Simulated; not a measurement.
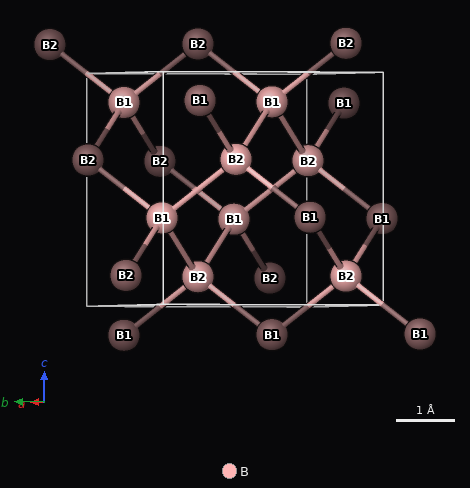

**Figure 1.** The structure as given in the input (ball-and-stick view of the cell 4 times as large as that of the calculation, set on its symmetry axes, seen at an oblique angle; neighbours outside the cell are drawn fainter; atoms are numbered from 1 in the order of the input). An atom can appear more than once, as a periodic image.

B: single-point calculation

B (2 atoms in the cell), computed with DFT, PBEsol, all-electron LAPW.

The run did not end well. Figures and captions count atoms from 1; the log counts them from 0 in places.

### The input
```yaml
crystal:
  lattice:
    - [0.0, 2.0157079169, 2.0157079169]
    - [2.0157079169, 0.0, 2.0157079169]
    - [2.0157079169, 2.0157079169, 0.0]
  atoms:
    - { symbol: B, position: [-0.125, -0.125, -0.125] }
    - { symbol: B, position: [0.125, 0.125, 0.125] }
  symmetry: { detect: false }
kpoints:
  mp_grid: { grid: [18, 18, 18] }
  band_path:
    path:
      - [0.0, 0.0, 0.0]
      - [0.5, 0.0, 0.5]
      - [0.625, 0.25, 0.625]
      - [0.375, 0.375, 0.75]
      - [0.0, 0.0, 0.0]
      - [0.5, 0.5, 0.5]
      - [0.5, 0.25, 0.75]
      - [0.5, 0.0, 0.5]
    npoints: 14
scf:
  occupations: { method: fermi_dirac, width: 0.05 }
hamiltonian:
  xc: pbesol
  pseudopotentials: { kind: all_electron, lapw: { basis_error: 0.001 } }
output:
  forces: true
  stress: true
  eigenvalues: true
  populations: true
```

Hardware: 1 thread of Arm Neoverse V2, 112 GiB of memory available, shared host.

Command:
```bash
dft run input.yaml --threads 1 --pin off --max-ram 2048MiB --backend cpu --events-out ev --progress --plain --runs-dir out
```

### Log
```
B: projections on atomic orbitals take those of the free atom 1s2 2s2 2p1, of charge +0.00 (hamiltonian.pseudopotentials.projection_atoms)
LAPW: plane waves up to 9.065 Å⁻¹, error target 1.0e-3 eV per atom; small_component_spin mean_spin; B in spheres of 0.873 Å, 5 of its electrons in bands, Dirac shells [] (how accurate: hamiltonian.pseudopotentials.lapw.basis_error, Limitations)
Engine: dft, aarch64-unknown-linux-gnu
Pseudopotentials: kind: all_electron
Pseudopotential: B, LAPW, valence charge 5, lapw/all_electron/scalar/gaussian/B, Koelling and Harmon's equation, gaussian nucleus
Functional definition: PBEsol
  exchange = pbesol_x
  correlation = pbesol_c
Crystal: 2 atoms, lattice volume = 16.380 Å³
Basis set: ecut = 313.09974808050293 eV, 181 PW (Γ), exchange–correlation at level 2
Bands: 9, of which v1, the nominal top of the filled ones, is band 5 counted from 1 (4 counted from 0)
Symmetry: 1 space group operations
k-points: 2920 of 5832 (time reversal used)
Non-local potential: B, projectors of the file, none
Initial density: superposition of atomic densities (chi_scale 0.1, normalization cell)
Initial wavefunctions: plane waves of lowest kinetic energy (no species holds an atomic orbital)
Functional: x = pbesol(κ = 0.804, μ = 0.12345679012345678), c = pbesol(β = 0.046)
iter 1 solved again at ethr=4.77e-3 eV; its pass at ethr=1.00e-1 eV (dr2=4.77e-1 eV) is discarded
SCF iter   1: F=—  HF=-1344.157430 eV  |F-HF|=—  |Δ(HF+E_count)|=         —  Δρ=5.48e-2  dr2=4.78e-1  ethr=4.77e-3  ⟨swp⟩=2.0  Hψ=199581  notcnv=0
preconditioner: auto → none  [metal: Δε(μ)=0.022 eV  Ē_g=13.670 eV  σ=0.050 eV  W_gap=0.11  n_scr=0 (ndim 8)  ℏωp=22.5 eV  f_vac=0.000  D(μ)=1.07/eV (n_scr^D=14)]
SCF iter   2: F=—  HF=-1343.976395 eV  |F-HF|=—  |Δ(HF+E_count)|=   1.81e-1  Δρ=2.16e-2  dr2=7.01e-2  ethr=4.77e-3  ⟨swp⟩=2.1  Hψ=70461  notcnv=0  defer=1
iter 3 solved again at ethr=1.06e-6 eV; its pass at ethr=7.01e-4 eV (dr2=1.06e-4 eV) is discarded
SCF iter   3: F=—  HF=-1343.950359 eV  |F-HF|=—  |Δ(HF+E_count)|=   2.60e-2  Δρ=1.36e-3  dr2=1.03e-4  ethr=1.06e-6  ⟨swp⟩=2.9  Hψ=134385  notcnv=0  defer=4
SCF iter   4: F=—  HF=-1343.950394 eV  |F-HF|=—  |Δ(HF+E_count)|=         —  Δρ=8.66e-5  dr2=3.67e-7  ethr=1.03e-6  ⟨swp⟩=2.0  Hψ=59004  notcnv=0
```

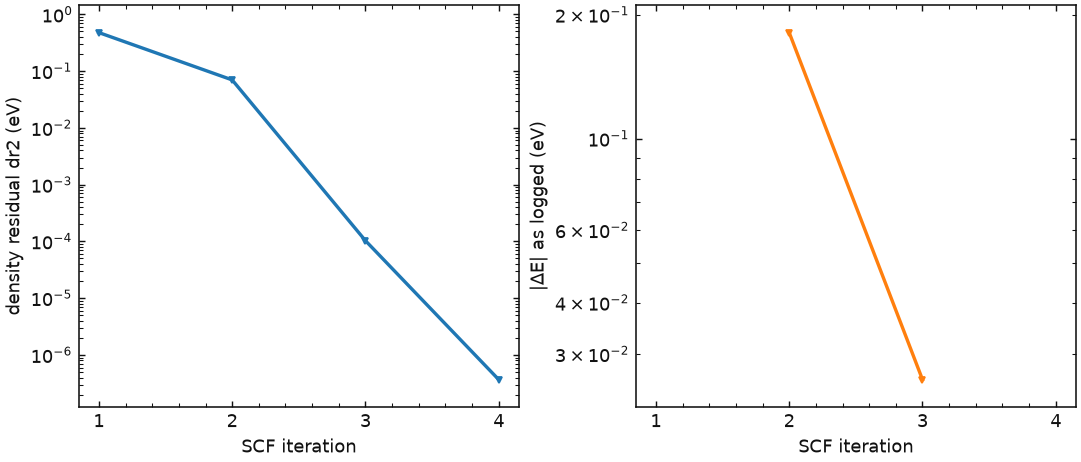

**Figure 2.** Convergence of the self-consistent field: density residual dr2 and size of the energy change against the SCF iteration. The run ended after 4 iterations.

```
the basis was enlarged: its passes take 36.8 KiB over the memory plan, 1 of 1 planned eigensolver slots
```

### What the run reported

| quantity | value |
| --- | --- |
| outcome | stopped at the time limit |
| space group (tolerance 0.01 Å) | Fd-3m (227) |
| wall time | 2.2 min |
| peak memory | 1.4 GiB |

### Diagnosis

Settings chosen away from the usual ones: crystal.symmetry = {"detect": false}. The run was cut off by its time limit, so the output is incomplete.
